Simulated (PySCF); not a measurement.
# Run report: C2H7GaO, NMR shielding calculation

System: C2H7GaO, SMILES C[O][GaH][CH3].
Method: GIAO PBE0/pcSseg-1 NMR shielding, non-relativistic, gas phase (PySCF 2.14.0).

The geometry comes from this level: PBE0-D3(BJ)/ma-def2-SVP. Figures and captions count atoms from 1; the log counts them from 0 in places.

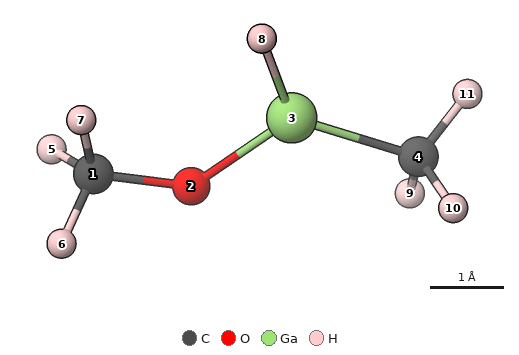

Fig. 1: The input geometry (ball-and-stick view, seen at a tilt; atoms are numbered from 1 in the order of the input). Sticks mark near contacts. Bond lengths as drawn: C–Ga 1.95 Å, C–H 1.10 to 1.11 Å, C–O 1.39 Å, Ga–H 1.57 Å and Ga–O 1.80 Å.

Key numbers

```tsv
quantity	value
outcome	converged
total energy	−2079.857627 hartree
HOMO	−7.59 eV
LUMO	−0.74 eV
dipole moment	0.98 D
isotropic shielding, C	125.1 to 190.0 ppm
isotropic shielding, O	210.2 ppm
isotropic shielding, Ga	1262.7 ppm
isotropic shielding, H	25.7 to 31.2 ppm
hardware	1 CPU thread, shared host
wall time	7.9 s
peak memory	0.87 GiB
```

Remarks

Spin–orbit coupling is left out, which matters for the heavy atoms.

Input
```
{"job": {"kind": "nmr", "xc": "PBE0", "basis": "pcSseg-1", "pop": false}, "charge": 0, "multiplicity": 1}
C     -2.170675    -0.404974     0.241107
O     -0.796509    -0.566716     0.413602
Ga     0.484239     0.569738    -0.133226
C      2.298453    -0.003113     0.294638
H     -2.577617    -1.196694    -0.414457
H     -2.690427    -0.482086     1.213168
H     -2.445021     0.571064    -0.206583
H     -0.058952     1.854352    -0.852389
H      2.327396    -1.092114     0.443104
H      2.628844     0.477851     1.229510
H      3.011010     0.277623    -0.495010
```

The first line tells a small driver script what to run in PySCF; the rest is the geometry in Å.

Run as:
```bash
OMP_NUM_THREADS=1 python <driver script> task.json out
```

The program's output
```
coarse grid: 40264 points
cycle   1  E = -2079.6780175198  dE = -3.836e-01  |g| = 1.215e+00  |ddm| = 2.896e+00
cycle   2  E = -2079.0372394237  dE =  6.408e-01  |g| = 2.145e+00  |ddm| = 2.128e+00
cycle   3  E = -2079.8222287911  dE = -7.850e-01  |g| = 4.348e-01  |ddm| = 1.790e+00
cycle   4  E = -2079.8562468180  dE = -3.402e-02  |g| = 9.896e-02  |ddm| = 3.163e-01
cycle   5  E = -2079.8574906140  dE = -1.244e-03  |g| = 1.801e-02  |ddm| = 7.938e-02
cycle   6  E = -2079.8575545232  dE = -6.391e-05  |g| = 5.831e-03  |ddm| = 1.880e-02
cycle   7  E = -2079.8575615039  dE = -6.981e-06  |g| = 1.345e-03  |ddm| = 4.113e-03
final grid: 84520 points
cycle   8  E = -2079.8576260955  dE =  2.094e-07  |g| = 1.769e-03  |ddm| = 2.527e-03
cycle   9  E = -2079.8576253394  dE =  7.561e-07  |g| = 2.600e-03  |ddm| = 3.281e-03
cycle  10  E = -2079.8576267928  dE = -1.453e-06  |g| = 4.051e-04  |ddm| = 2.001e-03
cycle  11  E = -2079.8576268222  dE = -2.938e-08  |g| = 2.993e-05  |ddm| = 2.326e-04
cycle  12  E = -2079.8576268223  dE = -1.583e-10  |g| = 8.562e-06  |ddm| = 2.360e-05
```

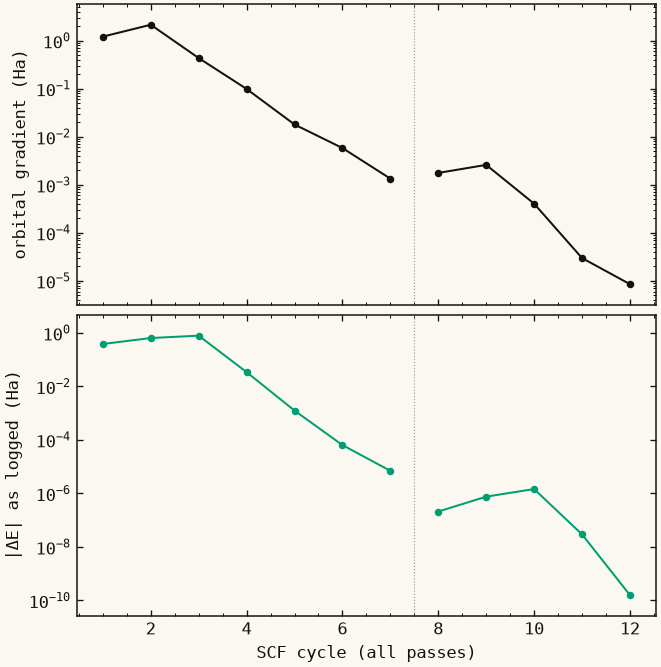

Fig. 2: Convergence of the self-consistent field: orbital gradient and size of the energy change against the SCF cycle. The dotted line marks the change from a coarse to the final integration grid. The first 7 cycles use a coarse grid, the final grid takes over at cycle 8, and the field converges after 12 cycles in all.

```
converged SCF energy = -2079.8576268223

GIAO shielding tensors (ppm)
atom      isotropic    diamagn.    paramagn.     s11        s22        s33       span
  0 C      125.062     240.228    -115.166     96.104     97.835    181.248     85.144
  1 O      210.242     402.013    -191.771     -2.573    272.323    360.976    363.550
  2 Ga    1262.722    2640.891   -1378.169   1095.734   1172.645   1519.787    424.052
  3 C      190.045     254.722     -64.677    179.478    191.387    199.270     19.792
  4 H       27.202      27.763      -0.561     23.054     24.642     33.910     10.856
  5 H       27.199      27.479      -0.280     23.083     24.675     33.839     10.756
  6 H       27.217      28.529      -1.313     23.463     25.264     32.922      9.460
  7 H       25.734      28.803      -3.069     20.016     20.754     36.432     16.415
  8 H       30.971      30.990      -0.019     25.652     28.690     38.571     12.919
  9 H       31.244      29.455       1.789     26.614     28.055     39.062     12.448
 10 H       31.241      29.288       1.953     26.605     27.977     39.142     12.537
```

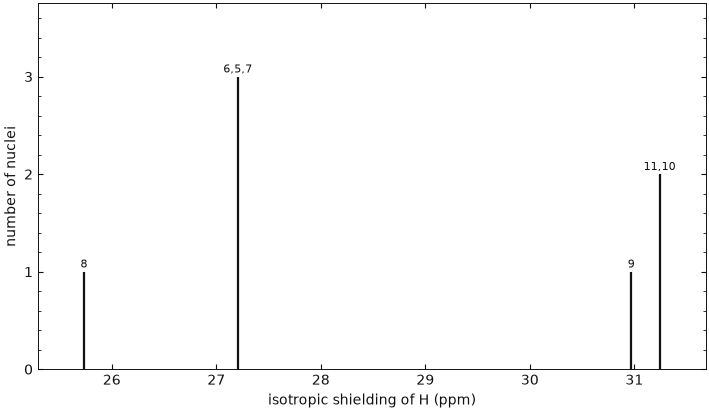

Fig. 3: Isotropic shieldings of the hydrogen nuclei in this fixed geometry, labelled by atom number; shielding grows to the right, so chemical shift grows to the left. The least shielded is H8 (25.7 ppm), the most shielded H10 (31.2 ppm).

Hardware: one thread of Arm Neoverse V2. The machine was shared with other jobs.
